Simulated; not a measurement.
Single-point calculation, with input and output: LaC$_{2}$

The run: single-point calculation of LaC$_{2}$ (I4/mmm, 3 atoms in the cell). Method and program: DFT PBE, scalar-relativistic, plane waves, PAW, no spin polarisation.

It belongs to a series of runs on one base structure; here: bands on a fine mesh, Fermi surface. Figures and captions count atoms from 1; the log counts them from 0 in places.

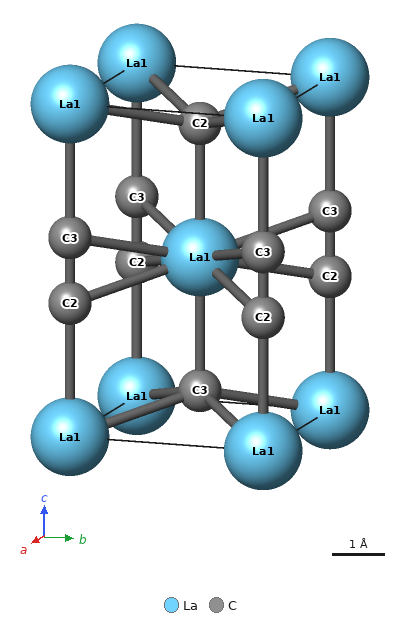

Fig. 1: The structure (ball-and-stick view of the cell 2 times as large as that of the calculation, set on its symmetry axes, seen slightly off an axis; atoms are numbered from 1 in the order of the input).

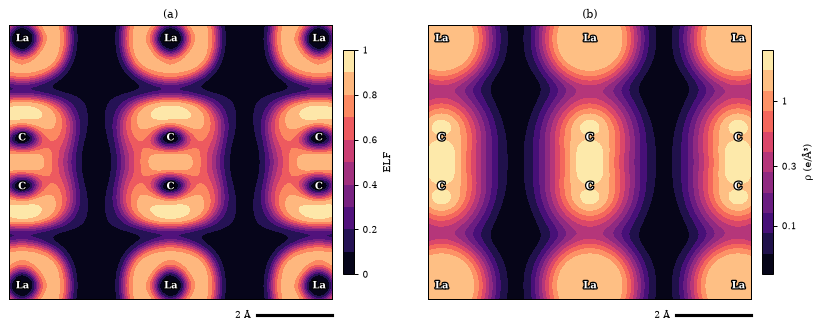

Fig. 2: (a) electron localisation function; (b) valence pseudo-density on the (100) plane of the conventional cell. Atoms in the plane: La and C. C–C (1.30 Å): the density is about 2.5 e/Å³ at the midpoint, a local maximum along the line; the ELF peaks at about 0.90 between the atoms (inside overlapping PAW spheres, so only a guide) (a multiple bond by its length, whose ELF region spreads away from the axis). La–C (2.63 Å): the density is about 0.34 e/Å³ at the midpoint; the ELF is about 0.20 at the midpoint; a polar contact without a shared pair, in a metal. Away from the nuclei the density in this plane falls to 0.04 e/Å³ at its lowest. The strong features right at La lie inside the PAW spheres (semicore, d or f shells) and say nothing about bonding. The fields are those of the smooth PAW valence density.

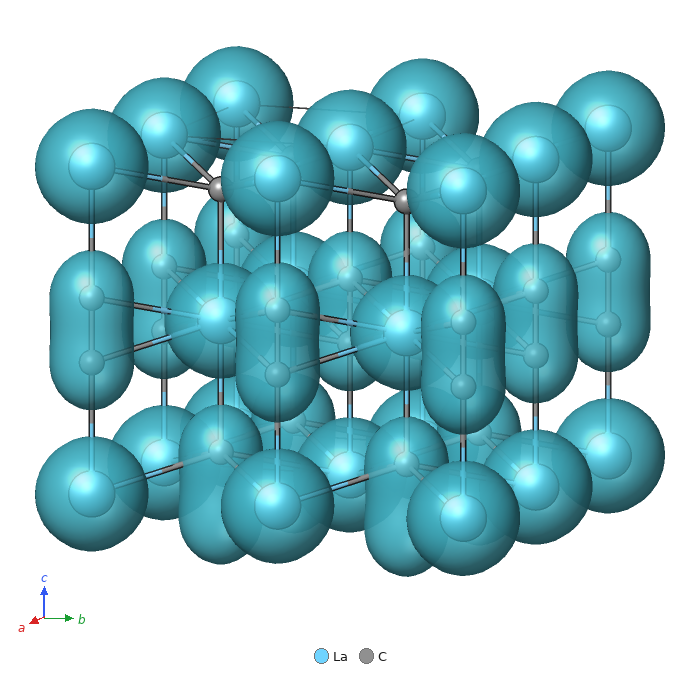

Fig. 3: Isosurface of the valence pseudo-density at 0.5 e/Å³ (cyan), seen slightly off an axis. Sticks mark near contacts. The outline is the cell set on symmetry axes. At this value the density breaks into separate islands; it holds about 65 % of the electrons treated as valence (semicore included). It is pinched off along the La–C (2.63 Å) and La–C (2.86 Å) contacts. On the grid the lowest density along these lines, outside the cores, is 2.5 e/Å³ (C–C, 1.30 Å), 0.32 e/Å³ (La–C, 2.63 Å) and 0.2 e/Å³ (La–C, 2.86 Å).

The input and output of the run follow.

**The input**
```yaml
crystal:
  lattice:
    - [-1.9689226315, 1.9689226315, 3.2795917205]
    - [1.9689226315, -1.9689226315, 3.2795917205]
    - [1.9689226315, 1.9689226315, -3.2795917205]
  atoms:
    - { symbol: La, position: [0.0, 0.0, 0.0] }
    - { symbol: C, position: [0.4012840893, 0.4012840893, 0.0] }
    - { symbol: C, position: [0.5987159107, 0.5987159107, 0.0] }
basis:
  ecutwfc: 420
  ecutrho_ratio: 4
kpoints:
  mp_grid: { grid: [12, 12, 12] }
hamiltonian:
  xc: pbe
scf:
  occupations: { method: gaussian, width: 0.05 }
output:
  forces: true
  stress: true
  eigenvalues: true
  eigenstates:
    nscf_kmesh: { grid: [22, 22, 22] }
    de_dk: true
    e_range: [-2.5, 2.5]
  write_density: true
  write_potential: true
  elf: true
  volumetric_format: npy
```

Launch command:
```bash
dft run input.yaml --threads 4 --pin off --max-ram 9216MiB --backend cpu --events-out ev --progress --plain --runs-dir out
```

**The program's output**
```
Engine: dft, x86_64-unknown-linux-gnu
Pseudopotentials: kind: paw
Pseudopotential: La, paw, valence charge 11, recommended cutoff 420 eV (normal), La.paw
Pseudopotential: C, paw, valence charge 4, recommended cutoff 420 eV (normal), C.paw
Functional definition: PBE
  parameter kappa = 0.804
  parameter beta = 0.06672455060314922
  exchange = pbe_x(kappa = kappa, mu = beta*pi^2/3)
  correlation = pbe_c(beta = beta)
Crystal: 3 atoms, lattice volume = 50.855 Å³
Basis set: ecut = 420 eV, 1007 PW (Γ), exchange–correlation on 60×60×60 points (8 copies of the dense FFT grid, shifted against one another)
Bands: 14, of which v1, the nominal top of the filled ones, is band 10 counted from 1 (9 counted from 0)
Symmetry: 16 space group operations
Space group: I4/mmm (ITA 139), of the structure as read, at distance tolerance 3.7e-5 Å
k-points: 163 of 1728
Non-local potential: La, projectors of the file, l = 0: 3, l = 1: 2, l = 2: 2, l = 3: 3
Non-local potential: C, projectors of the file, l = 0: 2, l = 1: 2, l = 2: 1
PAW form: soft (Blöchl's): semilocal exchange-correlation on the pseudo side does not see the compensation charge
PAW one-centre angular grid: La, 590 points (default); XC on 64 Gauss nodes
PAW one-centre angular grid: C, 110 points (default); XC on 64 Gauss nodes
Initial density: superposition of atomic densities (neutral atoms: chi_scale 0, normalization atom), corrected by the library's trained network
Initial wavefunctions: pseudopotential atomic-orbital guess
Functional: x = pbe(κ = 0.804, μ = 0.2195149727645171), c = pbe(β = 0.06672455060314922)
SCF iter   1: F=—  HF=-6752.462995 eV  |F-HF|=—  |Δ(HF+E_count)|=         —  Δρ=2.64e-3  dr2=6.10e-3  ethr=1.77e-3  ⟨swp⟩=4.2  Hψ=10650  notcnv=0
preconditioner: auto → Kerker (q_TF=auto, 2.315 Å⁻¹)  [metal: Δε(μ)=0.019 eV  Ē_g=11.350 eV  σ=0.050 eV  W_gap=0.21  n_scr=14 (ndim 8)  ℏωp=21.5 eV  f_vac=0.000  D(μ)=1.09/eV (n_scr^D=10)]
SCF iter   2: F=—  HF=-6752.463121 eV  |F-HF|=—  |Δ(HF+E_count)|=   1.26e-4  Δρ=1.21e-3  dr2=1.04e-3  ethr=3.21e-5  ⟨swp⟩=2.7  Hψ=5534  notcnv=0  defer=60
SCF iter   3: F=—  HF=-6752.463718 eV  |F-HF|=—  |Δ(HF+E_count)|=   5.97e-4  Δρ=4.43e-4  dr2=9.28e-5  ethr=5.49e-6  ⟨swp⟩=2.0  Hψ=3234  notcnv=0  defer=60
SCF iter   4: F=—  HF=-6752.463752 eV  |F-HF|=—  |Δ(HF+E_count)|=   3.42e-5  Δρ=7.92e-5  dr2=3.37e-6  ethr=4.88e-7  ⟨swp⟩=2.4  Hψ=3626  notcnv=0  defer=60
SCF iter   5: F=—  HF=-6752.463752 eV  |F-HF|=—  |Δ(HF+E_count)|=   1.24e-7  Δρ=2.46e-5  dr2=3.67e-7  ethr=1.78e-8  ⟨swp⟩=2.3  Hψ=3310  notcnv=0  defer=60
SCF iter   6: F=—  HF=-6752.463752 eV  |F-HF|=—  |Δ(HF+E_count)|=   4.96e-7  Δρ=5.99e-6  dr2=2.28e-8  ethr=1.93e-9  ⟨swp⟩=2.7  Hψ=3764  notcnv=0  defer=60
SCF iter   7: F=—  HF=-6752.463752 eV  |F-HF|=—  |Δ(HF+E_count)|=   1.17e-8  Δρ=1.41e-6  dr2=1.44e-9  ethr=1.20e-10  ⟨swp⟩=2.8  Hψ=3711  notcnv=0  defer=60
SCF iter   8: F=—  HF=-6752.463752 eV  |F-HF|=—  |Δ(HF+E_count)|=  6.54e-10  Δρ=2.66e-7  dr2=3.13e-11  ethr=7.59e-12  ⟨swp⟩=2.6  Hψ=3691  notcnv=0  defer=60
SCF iter   9: F=-6752.463752 eV  HF=-6752.463752 eV  |F-HF|=9.09e-13  |Δ(HF+E_count)|=  3.09e-11  Δρ=5.99e-8  dr2=2.54e-12  ethr=1.00e-12  ⟨swp⟩=7.4  Hψ=11110  notcnv=0
the search or the solves at the SCF's close seem to have found levels that the self-consistency loop had missed (the run counts 2). By its estimate they hold under 1e-12 electrons; where the run keeps them, the occupations were computed again with them
SCF 1 converged in 9 iterations: F = -6752.463752 eV  dr2 = 2.54e-12
  greatest PAW one-centre occupation: 0.972 electrons in one spin orbital (limit 2), on the La atom at site 0 (counted from 0), in its partial waves of l = 0
NSCF: frozen V_eff on 834 k-points
SCF converged after 9 iterations
Free energy (F): -6752.463752 eV
Harris-Foulkes:  -6752.463752 eV  (|F-HF|=9.09e-13)
Internal energy: -6752.462375 eV  (E = F + TS)
E sigma→0 (E₀):  -6752.463064 eV
Entropy (-TS):   -0.001377 eV (-0.459 meV/atom)
Fermi energy:    10.462173 eV
--- Per-component energies (eV) ---
  E_band       = -27.353202
  E_kinetic    = 365.414118
  E_local      = -510.576774  (includes V_loc(G=0)·N_el)
  E_nonlocal   = 151.770761
  E_hartree    = 153.812078
  E_xc         = -234.394562
  E_vxc        = -265.057305  (∫ρ·V_xc dr)
  E_paw        = -5614.558398  (= ΣΔE_a)
  E_vpaw       = -76.528149  (= ΣTr[D̂ρ^β])
  E_aug_tail   = 0.000012  (compensation charges beyond the density's cutoff)
  E_ewald      = -1063.929609
  E_smearing   = -0.001377  (= −TS)
  E_closure    = 0.000000  (closes the sum)
  Σ components = -6752.463752   (vs F -6752.463752, Δ=0.00e0)
--- Forces (eV/Å), atoms counted from 1 ---
  atom   1  La     0.00000000     0.00000000    -0.00000000
  atom   2  C     -0.00000000    -0.00000000     0.00430142
  atom   3  C      0.00000000    -0.00000000    -0.00430142
  max |Σ_I F_I| component: 1.11e-16 eV/Å
--- Stress (GPa, compression-positive) ---
        0.837765       0.000000      -0.000000
        0.000000       0.837765       0.000000
        0.000000      -0.000000       0.825919
  P = ⅓ Tr σ = 0.8338 GPa (8.338 kbar)
--- Band table (eV; the first three rows and the last of 163) ---
  k-point 0: bands = ["-22.0396", "-5.5731", "-5.5731", "-5.4270", "-4.2895", "5.4611", "5.6626", "7.2657", "7.2657", "10.3590", "10.3590", "11.0648", "12.3276", "12.9284"]
  k-point 1: bands = ["-22.0316", "-5.8055", "-5.6046", "-5.4415", "-4.0180", "5.4045", "5.6809", "6.9081", "7.2331", "10.1168", "10.6423", "11.3154", "12.4487", "12.9227"]
  k-point 2: bands = ["-22.0096", "-6.1607", "-5.6896", "-5.4813", "-3.6150", "5.2977", "5.6463", "6.4482", "7.1869", "9.5975", "11.3502", "11.8951", "12.6528", "12.8006"]
  k-point 162: bands = ["-21.9776", "-6.1514", "-5.7325", "-5.7325", "-4.2042", "4.9940", "7.0799", "7.0799", "7.7458", "9.8024", "12.7173", "12.7390", "12.7778", "12.7778"]
--- Fermi surface from the table of eigenstates, both spin states counted (twice the sheets' area in a run without spin) ---
  How far the three rows differ hints at the mesh's error and does not bound it.
  reading                E - E_F (eV)   area (Å⁻²)  resistivity times mean free path along x, y, z (Ω·m²), under one mean free path over the surface
  by tetrahedra                0.0204       23.758  1.4139e-15  1.4139e-15  1.0906e-15
  by the states' slopes        0.0118       24.068  1.4908e-15  1.4908e-15  9.8011e-16
  on every second point        0.0285       22.414  1.4566e-15  1.4566e-15  1.2099e-15
```

**Summary**

| quantity | value |
| --- | --- |
| outcome | converged |
| space group (tolerance 0.01 Å) | I4/mmm (139) |
| electrons treated | 19 |
| free energy | −6752.4638 eV |
| Fermi energy | 10.462 eV |
| gap on the k-point mesh | none (metallic) |
| pressure | 0.83 GPa |
| largest force (length of the vector) | 0.004 eV/Å |
| hardware | 4 threads of Intel Xeon @ 2.50GHz (Skylake/Cascade Lake), 189 GiB of memory available, shared host |
| wall time | 13 s (CPU time 49 s) |
| peak memory | 0.63 GiB |
